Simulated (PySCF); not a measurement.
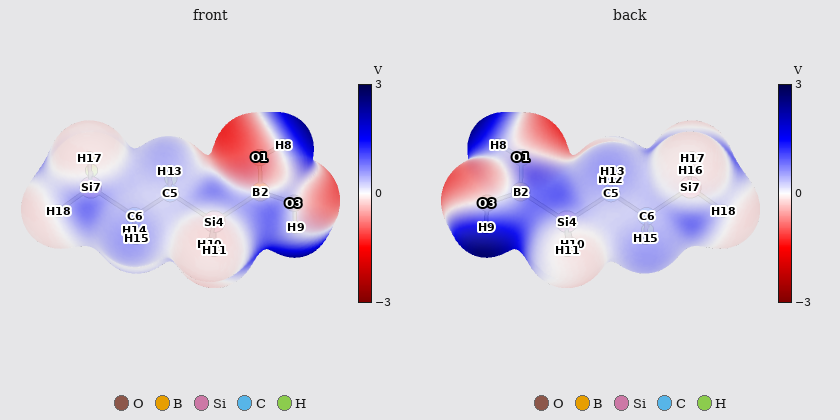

Figure. C$_{2}$H$_{11}$BO$_{2}$Si$_{2}$ (SMILES OB(O)[SiH2]CC[SiH3]). The electrostatic potential painted on the density surface at 0.002 e/bohr³, seen from the front and from behind; the colour scale runs from red (negative) to blue (positive).

Geometry: GFN2-xTB.

All numbers below come from PBE0/pcSseg-1, SCF density, gas phase, non-relativistic (PySCF 2.14.0).

```xyz
18

O     2.8785   -0.3334   -1.3688
B     2.8339   -0.1313   -0.0357
O     3.9936   -0.3741    0.6443
Si    1.1518    0.5159    0.7679
C    -0.4207   -0.1597   -0.0740
C    -1.7125    0.4146    0.5056
Si   -3.2658   -0.2953   -0.3266
H     3.7279   -0.6282   -1.7062
H     3.9924   -0.2425    1.5899
H     1.0339    1.9900    0.7710
H     1.0410    0.1761    2.2096
H    -0.4429   -1.2490    0.0102
H    -0.3758    0.0590   -1.1429
H    -1.6951    1.5010    0.4034
H    -1.7411    0.2157    1.5785
H    -3.3136   -1.7459   -0.1198
H    -3.2296   -0.0211   -1.7658
H    -4.4645    0.3146    0.2534
```

Question: Describe the electrostatic potential map.

Answer: The most negative region (about −1.2 V) lies over O1, the most positive (about +2.6 V) over H9. O1 is a likely acceptor of a hydrogen bond.

Cost: the PBE0/pcSseg-1 NMR shielding run behind this (18 atoms in its input) took 29 s (wall time) on one thread of Intel Xeon 6975P-C, with a peak memory of 0.84 GiB. The host was shared with other jobs.
